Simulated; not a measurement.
# Cu(111) / 1 layer Ru(0001) / Cu(111): resistance against film thickness, part 2 of 2

How does the resistance across the layers grow with the film in Cu(111) / 1 layer Ru(0001) / Cu(111)?

unnamed code; plane-wave DFT, PBE, PAW files; ballistic transport by layer matching (Landauer), zero bias; PAW set soft_1 (the session's first sound run).

So far. Step 2 (With 1 layer): The lead's potential steps by 7.5 meV from period to period, small in itself. The program estimates the junction's conductance to 3.3 % from the k-mesh, 1 % from the leads' distance from neutral and 1.7 % from their steps. Step 3 (With 3 layers, film layers 3): The conductance of the junction is 7.7e14 S/m², 2.7 % under the 7.9e14 S/m² of the last finished run, within the error estimates, leads' steps apart, of 3.3 and 3.6 %.

### 4. With 5 layers, k-mesh 17×17×1, film layers 5

The stack now holds 5 film layers; the k-mesh follows the cell, and the energies span -0.27 to 0.27 eV.

System of this step: Cu(111) / 5 layers Ru(0001) / Cu(111). The cell holds 13 atoms: 8 Cu and 5 Ru. Its edges and angles: a = 2.556 Å, b = 2.556 Å, c = 28.692 Å, α = 90.0°, β = 90.0°, γ = 120.0°. It derives from Cu and Ru. Regions: lead, 8 atoms (8 Cu); films, 5 atoms (5 Ru). The structure is stacked along c, and the current runs across the ab planes.

File input.yaml:

```yaml
crystal:
  lattice:
    - [2.5561627297, 0.0, 0.0]
    - [-1.2780813649, 2.2137018601, 0.0]
    - [0.0, 0.0, 28.6915272122]
  atoms:
    - { symbol: Cu, position: [0.0, 0.0, 0.0363713321] }
    - { symbol: Cu, position: [0.3333333333, 0.6666666667, 0.1091139963] }
    - { symbol: Cu, position: [0.6666666667, 0.3333333333, 0.1818566605] }
    - { symbol: Cu, position: [0.0, 0.0, 0.2545993247] }
    - { symbol: Ru, position: [0.3333333333, 0.6666666667, 0.3327765254] }
    - { symbol: Ru, position: [0.6666666667, 0.3333333333, 0.4163882627] }
    - { symbol: Ru, position: [0.3333333333, 0.6666666667, 0.5] }
    - { symbol: Ru, position: [0.6666666667, 0.3333333333, 0.5836117373] }
    - { symbol: Ru, position: [0.3333333333, 0.6666666667, 0.6672234746] }
    - { symbol: Cu, position: [0.6666666667, 0.3333333333, 0.7454006753] }
    - { symbol: Cu, position: [0.0, 0.0, 0.8181433395] }
    - { symbol: Cu, position: [0.3333333333, 0.6666666667, 0.8908860037] }
    - { symbol: Cu, position: [0.6666666667, 0.3333333333, 0.9636286679] }
kpoints:
  mp_grid: { grid: [17, 17, 1] }
hamiltonian:
  xc: pbe
  pseudopotentials: { kind: paw, paw: { folder: soft_1 } }
scf:
  occupations: { method: fermi_dirac, width: 0.1 }
output:
  transmission:
    leads: [[0, 1]]
    kmesh: [32, 32]
    e_range: [-0.27, 0.27]
    de: 0.036
  write_potential: true
  write_density: true
  volumetric_format: npy
```

Command:

```bash
> dft run input.yaml --threads 4 --pin off --max-ram 15360MiB --backend cpu --events-out ev --progress --plain --runs-dir out
```

Numbers of over 12 decimals in the logs are rounded to 6 here.

Log:

```text
[...]
Crystal: 13 atoms, lattice volume = 162.353 Å³
Basis set: ecut = 420 eV, 3245 PW (Γ)
Bands: 140, of which v1, the nominal top of the filled ones, is band 116 counted from 1 (115 counted from 0)
Symmetry: 6 space group operations
[...]
k-points: 33 of 289 (time reversal used)
[...]
--- Transmission ---
  basis      : 55 plane waves across, 50 finite elements along
  points     : 102, standing for a mesh of 32 x 32
[...]
filled         : 21.2 meV over the level at which it is neutral
    channels       : 7.880859e-1 a spin
[...]
slowest decay  : 0.0539 /Å at (0.0938, 0.0000)
  junction   : crystal 0 to crystal 0, 0.70 to 27.30 Å
    transmission   : 4.477586e-1 a spin
[...]
resistance     : 6.1696e-4 Ω µm² beyond half of each lead's own
[key lines of the parts left out:]
SCF converged after 16 iterations
Free energy (F): -82392.978701 eV
Fermi energy:    19.285715 eV
```

It took 72 s on 4 threads of Arm Neoverse V1, shared host; peak memory 1.1 GiB; 4.5 min of CPU time.

Numbers from this step:

- free energy: -82392.9787 eV
- energy at zero smearing: -82392.8331 eV
- Fermi energy: 19.29 eV
- lead conductance per cell: 0.7897 G₀
- conductance of the junction: 6.49e14 S/m²
- junction conductance per cell: 0.4737 G₀
- estimated errors of the junction's conductance: 0.4, 0, 5.6, 5.9, 1.7 % (energy step, band edges, k-mesh, leads' steps, distance from neutral)
- area resistance that the stack adds (contact term taken off, spin by spin): 0.6170 fΩ m²

Per spin. Transmission, zone mean against energy, zero at the Fermi level:

```csv
energy (eV),"transmission, zone mean"
-0.270,0.454
-0.234,0.450
-0.198,0.441
-0.162,0.483
-0.126,0.487
-0.090,0.506
-0.054,0.502
-0.018,0.487
0.018,0.448
0.054,0.460
0.090,0.473
0.126,0.493
0.162,0.521
0.198,0.538
0.234,0.549
0.270,0.543
```

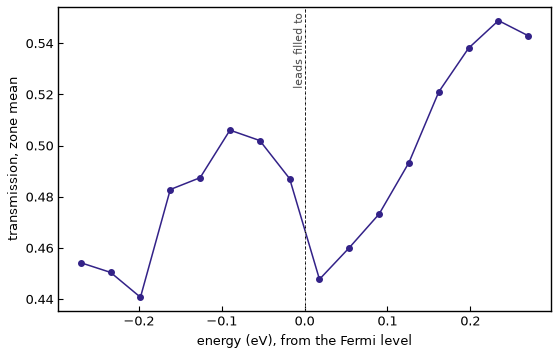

Transmission, zone mean, plotted against energy.

The conductance of the junction is 6.5e14 S/m², 16 % under the 7.7e14 S/m² of the last finished run.

### 5. With 7 layers, k-mesh 17×17×1, film layers 7

The stack now holds 7 film layers; the k-mesh follows the cell, and the energies span -0.27 to 0.27 eV.

System of this step: Cu(111) / 7 layers Ru(0001) / Cu(111). The cell holds 15 atoms: 8 Cu and 7 Ru. Its edges and angles: a = 2.556 Å, b = 2.556 Å, c = 33.489 Å, α = 90.0°, β = 90.0°, γ = 120.0°. It derives from Cu and Ru. Regions: lead, 8 atoms (8 Cu); films, 7 atoms (7 Ru). The structure is stacked along c, and the current runs across the ab planes.

input.yaml, the sections that differ from step 4:

```yaml
crystal:
  lattice:
    - [2.5561627297, 0.0, 0.0]
    - [-1.2780813649, 2.2137018601, 0.0]
    - [0.0, 0.0, 33.4894240839]
  atoms:
    - { symbol: Cu, position: [0.0, 0.0, 0.0311605557] }
    - { symbol: Cu, position: [0.3333333333, 0.6666666667, 0.0934816671] }
    - { symbol: Cu, position: [0.6666666667, 0.3333333333, 0.1558027785] }
    - { symbol: Cu, position: [0.0, 0.0, 0.2181238899] }
    - { symbol: Ru, position: [0.3333333333, 0.6666666667, 0.2851009534] }
    - { symbol: Ru, position: [0.6666666667, 0.3333333333, 0.3567339689] }
    - { symbol: Ru, position: [0.3333333333, 0.6666666667, 0.4283669845] }
    - { symbol: Ru, position: [0.6666666667, 0.3333333333, 0.5] }
    - { symbol: Ru, position: [0.3333333333, 0.6666666667, 0.5716330155] }
    - { symbol: Ru, position: [0.6666666667, 0.3333333333, 0.6432660311] }
    - { symbol: Ru, position: [0.3333333333, 0.6666666667, 0.7148990466] }
    - { symbol: Cu, position: [0.6666666667, 0.3333333333, 0.7818761101] }
    - { symbol: Cu, position: [0.0, 0.0, 0.8441972215] }
    - { symbol: Cu, position: [0.3333333333, 0.6666666667, 0.9065183329] }
    - { symbol: Cu, position: [0.6666666667, 0.3333333333, 0.9688394443] }
# kpoints, hamiltonian, scf, output: as in step 4
```

Log:

```text
[...]
Crystal: 15 atoms, lattice volume = 189.503 Å³
Basis set: ecut = 420 eV, 3789 PW (Γ)
Bands: 159, of which v1, the nominal top of the filled ones, is band 132 counted from 1 (131 counted from 0)
Symmetry: 6 space group operations
[...]
k-points: 33 of 289 (time reversal used)
[...]
--- Transmission ---
  basis      : 55 plane waves across, 61 finite elements along
  points     : 102, standing for a mesh of 32 x 32
[...]
filled         : 22.5 meV over the level at which it is neutral
    channels       : 7.880859e-1 a spin
[...]
slowest decay  : 0.0543 /Å at (0.0938, 0.0000)
  junction   : crystal 0 to crystal 0, 0.70 to 32.10 Å
    transmission   : 4.828565e-1 a spin
[...]
resistance     : 6.0688e-4 Ω µm² beyond half of each lead's own
[key lines of the parts left out:]
SCF converged after 17 iterations
Free energy (F): -94149.703187 eV
Fermi energy:    19.871497 eV
```

It took 93 s on 4 threads; peak memory 1.3 GiB; 5.9 min of CPU time.

Numbers from this step:

* free energy: -94149.7032 eV
* energy at zero smearing: -94149.5269 eV
* Fermi energy: 19.87 eV
* step of the lead's potential: 6.4 meV
* lead conductance per cell: 0.7898 G₀
* conductance of the junction: 6.53e14 S/m²
* junction conductance per cell: 0.4768 G₀
* estimated errors of the junction's conductance: 0.1, 0, 5, 5.5, 0.9 % (energy step, band edges, k-mesh, leads' steps, distance from neutral)
* area resistance that the stack adds (contact term taken off, spin by spin): 0.6069 fΩ m²

Per spin. Transmission, zone mean against energy, zero at the Fermi level:

```csv
energy (eV),"transmission, zone mean"
-0.270,0.389
-0.234,0.397
-0.198,0.412
-0.162,0.409
-0.126,0.437
-0.090,0.464
-0.054,0.470
-0.018,0.472
0.018,0.483
0.054,0.481
0.090,0.492
0.126,0.488
0.162,0.514
0.198,0.553
0.234,0.568
0.270,0.593
```

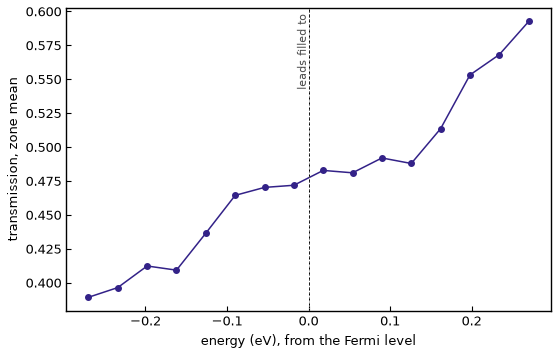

Transmission, zone mean against energy.

The conductance of the junction is 6.5e14 S/m², 0.67 % over the 6.5e14 S/m² of the last finished run, within the error estimates, leads' steps apart, of 5.6 and 5 %.

### 6. With 9 layers, k-mesh 17×17×1, film layers 9

The stack now holds 9 film layers; the k-mesh follows the cell, and the energies span -0.27 to 0.27 eV.

System of this step: Cu(111) / 9 layers Ru(0001) / Cu(111). The cell holds 17 atoms: 8 Cu and 9 Ru. Its edges and angles: a = 2.556 Å, b = 2.556 Å, c = 38.287 Å, α = 90.0°, β = 90.0°, γ = 120.0°. It derives from Cu and Ru. Regions: lead, 8 atoms (8 Cu); films, 9 atoms (9 Ru). The structure is stacked along c, and the current runs across the ab planes.

input.yaml, the sections that differ from step 5:

```yaml
crystal:
  lattice:
    - [2.5561627297, 0.0, 0.0]
    - [-1.2780813649, 2.2137018601, 0.0]
    - [0.0, 0.0, 38.2873209556]
  atoms:
    - { symbol: Cu, position: [0.0, 0.0, 0.0272557348] }
    - { symbol: Cu, position: [0.3333333333, 0.6666666667, 0.0817672043] }
    - { symbol: Cu, position: [0.6666666667, 0.3333333333, 0.1362786738] }
    - { symbol: Cu, position: [0.0, 0.0, 0.1907901433] }
    - { symbol: Ru, position: [0.3333333333, 0.6666666667, 0.2493741138] }
    - { symbol: Ru, position: [0.6666666667, 0.3333333333, 0.3120305854] }
    - { symbol: Ru, position: [0.3333333333, 0.6666666667, 0.3746870569] }
    - { symbol: Ru, position: [0.6666666667, 0.3333333333, 0.4373435285] }
    - { symbol: Ru, position: [0.3333333333, 0.6666666667, 0.5] }
    - { symbol: Ru, position: [0.6666666667, 0.3333333333, 0.5626564715] }
    - { symbol: Ru, position: [0.3333333333, 0.6666666667, 0.6253129431] }
    - { symbol: Ru, position: [0.6666666667, 0.3333333333, 0.6879694146] }
    - { symbol: Ru, position: [0.3333333333, 0.6666666667, 0.7506258862] }
    - { symbol: Cu, position: [0.6666666667, 0.3333333333, 0.8092098567] }
    - { symbol: Cu, position: [0.0, 0.0, 0.8637213262] }
    - { symbol: Cu, position: [0.3333333333, 0.6666666667, 0.9182327957] }
    - { symbol: Cu, position: [0.6666666667, 0.3333333333, 0.9727442652] }
# kpoints, hamiltonian, scf, output: as in step 5
```

Log:

```text
[...]
Crystal: 17 atoms, lattice volume = 216.652 Å³
Basis set: ecut = 420 eV, 4321 PW (Γ)
Bands: 178, of which v1, the nominal top of the filled ones, is band 148 counted from 1 (147 counted from 0)
Symmetry: 6 space group operations
[...]
k-points: 33 of 289 (time reversal used)
[...]
--- Transmission ---
  basis      : 55 plane waves across, 71 finite elements along
  points     : 102, standing for a mesh of 32 x 32
[...]
filled         : 23.3 meV over the level at which it is neutral
    channels       : 7.880859e-1 a spin
[...]
slowest decay  : 0.0546 /Å at (0.0938, 0.0000)
  junction   : crystal 0 to crystal 0, 0.70 to 36.90 Å
    transmission   : 4.639785e-1 a spin
[...]
resistance     : 6.6175e-4 Ω µm² beyond half of each lead's own
[key lines of the parts left out:]
SCF converged after 17 iterations
Free energy (F): -105906.410468 eV
Fermi energy:    20.306311 eV
```

Elapsed: 2 min, on 4 threads; peak memory 1.6 GiB; 7.5 min of CPU time.

This step gave:

| Item | Value |
| --- | --- |
| free energy | -105906.4105 eV |
| energy at zero smearing | -105906.1902 eV |
| Fermi energy | 20.31 eV |
| step of the lead's potential | 5.3 meV |
| conductance of the junction | 6.30e14 S/m² |
| junction conductance per cell | 0.4603 G₀ |
| estimated errors of the junction's conductance | 0.1, 0, 6, 6, 0.2 % (energy step, band edges, k-mesh, leads' steps, distance from neutral) |
| area resistance that the stack adds (contact term taken off, spin by spin) | 0.6618 fΩ m² |

Per spin. Table of transmission, zone mean by energy, zero at the Fermi level:

```csv
energy (eV),"transmission, zone mean"
-0.270,0.454
-0.234,0.484
-0.198,0.477
-0.162,0.478
-0.126,0.464
-0.090,0.484
-0.054,0.462
-0.018,0.451
0.018,0.464
0.054,0.475
0.090,0.470
0.126,0.485
0.162,0.488
0.198,0.520
0.234,0.542
0.270,0.576
```

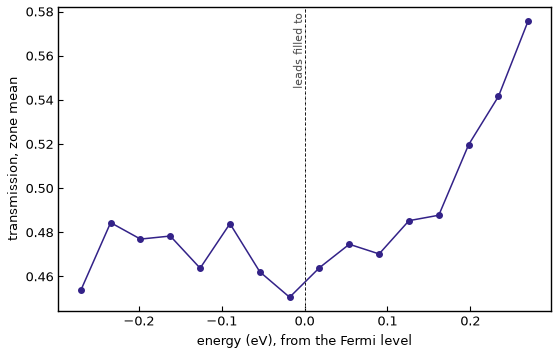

Transmission, zone mean, plotted against energy.

The conductance of the junction is 6.3e14 S/m², 3.5 % under the 6.5e14 S/m² of the last finished run, within the error estimates, leads' steps apart, of 5 and 6 %.

### 7. The ladder

Times are for 4 threads of Arm Neoverse V1, shared host. The runs compared:

```csv
no.,film layers,"area resistance that the stack adds (contact term taken off, spin by spin) (fΩ m²)",conductance of the junction (S/m²),time,memory (GiB)
1,1,0.3346,7.94e14,75 s,0.87
2,3,0.3694,7.73e14,77 s,1.1
3,5,0.6170,6.49e14,72 s,1.1
4,7,0.6069,6.53e14,93 s,1.3
5,9,0.6618,6.30e14,2 min,1.6
```

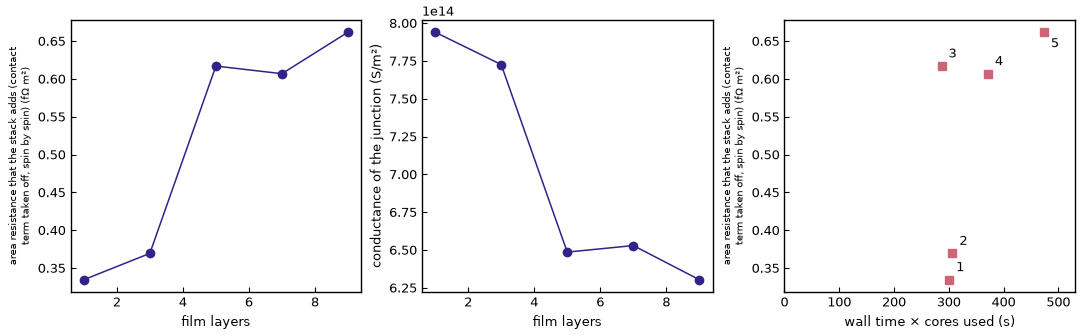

The series as plots; the last panel sets the first result against cost, with the runs numbered as in the table.

### 8. With 3 layers

This step: plane-wave DFT, PBE, PAW files; ballistic transport by layer matching (Landauer), zero bias; changed: output.transmission.temperature = 600.0; PAW set soft_1.

System of this step: Cu(111) / 3 layers Ru(0001) / Cu(111). The cell holds 11 atoms: 8 Cu and 3 Ru. Cell: a = 2.556 Å, b = 2.556 Å, c = 23.894 Å, α = 90.0°, β = 90.0°, γ = 120.0°. It derives from Cu and Ru. Regions: lead, 8 atoms (8 Cu); films, 3 atoms (3 Ru). The structure is stacked along c, and the current runs across the ab planes.

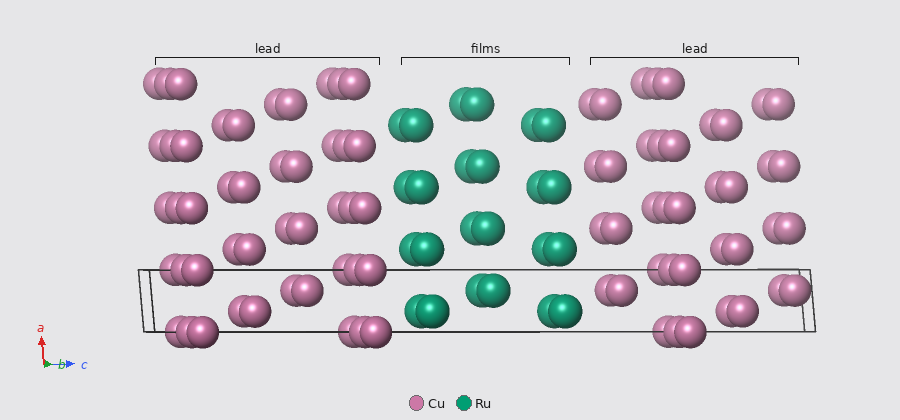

The cell of this step (copper pink, ruthenium teal). 4×2×1 cells are drawn. Some periodic images of atoms are drawn too.

File input.yaml:

```yaml
crystal:
  lattice:
    - [2.5561627297, 0.0, 0.0]
    - [-1.2780813649, 2.2137018601, 0.0]
    - [0.0, 0.0, 23.8936303404]
  atoms:
    - { symbol: Cu, position: [0.0, 0.0, 0.0436747807] }
    - { symbol: Cu, position: [0.3333333333, 0.6666666667, 0.131024342] }
    - { symbol: Cu, position: [0.6666666667, 0.3333333333, 0.2183739034] }
    - { symbol: Cu, position: [0.0, 0.0, 0.3057234647] }
    - { symbol: Ru, position: [0.3333333333, 0.6666666667, 0.3995988302] }
    - { symbol: Ru, position: [0.6666666667, 0.3333333333, 0.5] }
    - { symbol: Ru, position: [0.3333333333, 0.6666666667, 0.6004011698] }
    - { symbol: Cu, position: [0.6666666667, 0.3333333333, 0.6942765353] }
    - { symbol: Cu, position: [0.0, 0.0, 0.7816260966] }
    - { symbol: Cu, position: [0.3333333333, 0.6666666667, 0.868975658] }
    - { symbol: Cu, position: [0.6666666667, 0.3333333333, 0.9563252193] }
kpoints:
  mp_grid: { grid: [17, 17, 2] }
hamiltonian:
  xc: pbe
  pseudopotentials: { kind: paw, paw: { folder: soft_1 } }
scf:
  occupations: { method: fermi_dirac, width: 0.1 }
output:
  transmission:
    leads: [[0, 1]]
    kmesh: [32, 32]
    e_range: [-0.27, 0.27]
    de: 0.036
    temperature: 600.0
  write_potential: true
  write_density: true
  volumetric_format: npy
```

Log:

```text
[...]
Crystal: 11 atoms, lattice volume = 135.204 Å³
Basis set: ecut = 420 eV, 2689 PW (Γ)
Bands: 120, of which v1, the nominal top of the filled ones, is band 100 counted from 1 (99 counted from 0)
Symmetry: 6 space group operations
[...]
k-points: 66 of 578 (time reversal used)
[...]
SCF iter   1: F=—  HF=-70644.045112 eV  |F-HF|=—  |Δ(HF+E_count)|=         —  Δρ=1.91e-1  dr2=4.98e1  ethr=3.10e-3  ⟨swp⟩=4.2  Hψ=23252  notcnv=0  defer=136
[...]
SCF iter  15: F=-70636.265335 eV  HF=-70636.265335 eV  |F-HF|=5.47e-8  |Δ(HF+E_count)|=   8.45e-9  Δρ=3.84e-6  dr2=4.70e-8  ethr=5.00e-11  ⟨swp⟩=8.0  Hψ=22465  notcnv=0
SCF 1 converged in 15 iterations: F = -70636.265335 eV  dr2 = 4.70e-8
[...]
transmission: 411 of 4080 steps passed
transmission: 819 of 4080 steps passed
[...]
transmission: 4080 of 4080 steps passed
SCF converged after 15 iterations
Free energy (F): -70636.265335 eV
[...]
Internal energy: -70636.048743 eV  (E = F + TS)
E sigma→0 (E₀):  -70636.157039 eV
Entropy (-TS):   -0.216591 eV (-19.690 meV/atom)
Fermi energy:    18.457621 eV
[...]
--- Band table (eV; the first three rows and the last of 66) ---
  k-point 0: bands = [... 96 lower, 16.5866, 16.5866, 16.7164, 16.7164, 16.7946, 16.7946, 17.1623, 17.4033, ... 16 higher]
  k-point 1: bands = [... 96 lower, 16.5589, 16.5973, 16.5973, 16.7133, 16.7133, 16.7953, 16.7953, 17.6256, ... 16 higher]
  k-point 2: bands = [... 96 lower, 16.5176, 16.6127, 16.6739, 16.7253, 16.7848, 16.7993, 17.3601, 17.6706, ... 16 higher]
  k-point 65: bands = [... 96 lower, 18.5998, 19.0230, 19.3625, 21.1738, 21.1814, 21.3169, 21.5361, 21.8911, ... 16 higher]
--- Transmission ---
  basis      : 55 plane waves across, 40 finite elements along
  points     : 102, standing for a mesh of 32 x 32
[...]
channels       : 7.880859e-1 a spin
    conductance    : none, the energies end too early or step too widely for 600 K: set another output.transmission.e_range or a lower de, or, where they end at an eighth of basis.ecutwfc, a higher one
    slowest decay  : 0.0531 /Å at (0.0938, 0.0000)
  junction   : crystal 0 to crystal 0, 0.70 to 22.50 Å
    transmission   : 5.661877e-1 a spin
[...]
```

Run time: 73 s. Hardware: 4 threads; peak memory 1.1 GiB.

Numbers from this step:

| Item | Value |
| --- | --- |
| free energy | -70636.2653 eV |
| energy at zero smearing | -70636.1570 eV |
| Fermi energy | 18.46 eV |
| step of the lead's potential | 6.3 meV |

Per spin. Table of transmission, zone mean by energy, zero at the Fermi level:

```csv
energy (eV),"transmission, zone mean"
-0.270,0.523
-0.234,0.518
-0.198,0.506
-0.162,0.519
-0.126,0.513
-0.090,0.530
-0.054,0.560
-0.018,0.572
0.018,0.566
0.054,0.567
0.090,0.548
0.126,0.555
0.162,0.534
0.198,0.543
0.234,0.551
0.270,0.542
```

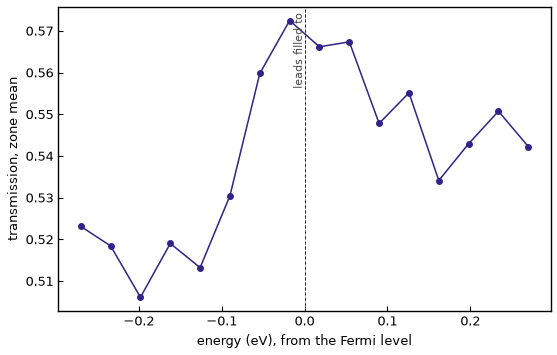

Transmission, zone mean against energy.

With these settings the solved energies don't cover or resolve the Fermi function, so the program prints no conductance.

### 9. What came out

```
area resistance, 1 layer  : 0.335 fΩ m²
area resistance, 3 layers : 0.369 fΩ m²
area resistance, 5 layers : 0.617 fΩ m²
area resistance, 7 layers : 0.607 fΩ m²
area resistance, 9 layers : 0.662 fΩ m²
```

The stack adds 0.33 fΩ m² with 1 layer and 0.66 fΩ m² with 9. From 3 to 9 layers it grows by 79 %; nothing scatters inside a perfect film, so this is no ohmic growth, and the error estimates, with the leads' steps, cover part of it. Atoms sit on ideal sites and aren't relaxed. Ru(0001) is compressed by 5.5 % in plane to fit Cu(111).

[Logs are printed without paths, hosts, clocks, repeated set-up lines and the standing remarks that a program may print on its own settings, such as how far it seeks lower states.]

[Hosts, paths, dates, database ids (printed as entryN), source tags and the programs' standing remarks are cut or masked in the printed files.]
